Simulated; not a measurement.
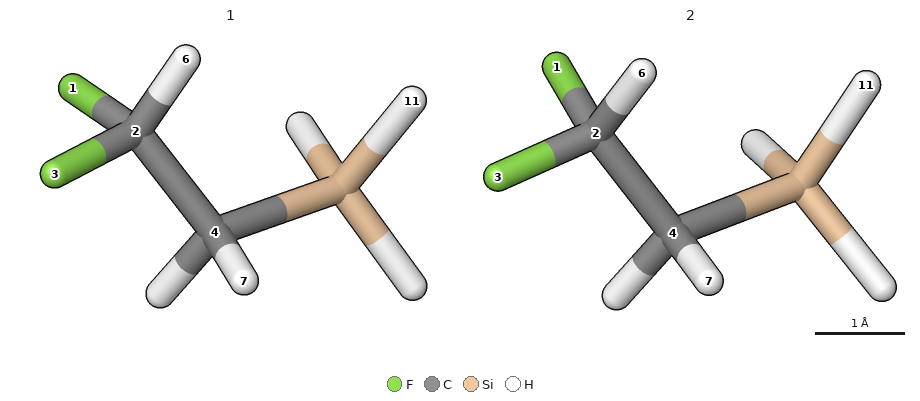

Two geometries of C2H6F2Si (coarse preliminary run), drawn at one scale. One is the start of a relaxation, the other its converged end. The picture is a stick view, seen at a tilt.

The calculation used RKS PBE-D4/def2-SVP. Set-up: force threshold 0.03 eV/Å; at most 200 steps.

Which of the two is the end point?

Answer. Structure 2 is the relaxed one. The start comes from a force field. The atom that moves furthest after the best rigid fit is an F atom (0.36 Å). By element the largest moves are F 0.36 Å, H 0.33 Å, C 0.08 Å, Si 0.07 Å. Near-neighbour distances that change, for instance: H–Si 1.422 → 1.505 Å, C–F 1.319 → 1.376 Å, C–H 1.054 → 1.110 Å, C–F 1.336 → 1.371 Å. Bond angles that change, for instance: F–C–F 103.3° → 107.4°, F–C–C 114.2° → 110.2°, C–C–H 112.5° → 108.9°. Over 7 accepted moves (8 points after the start) the energy falls by 34.4 kJ/mol. The largest force component goes from 2.6 to 0.025 eV/Å. The line search rejected the trial step at point 6 of the run, counted from 0. The run took 8.5 s on 4 threads of Arm Neoverse V2, on a shared host.
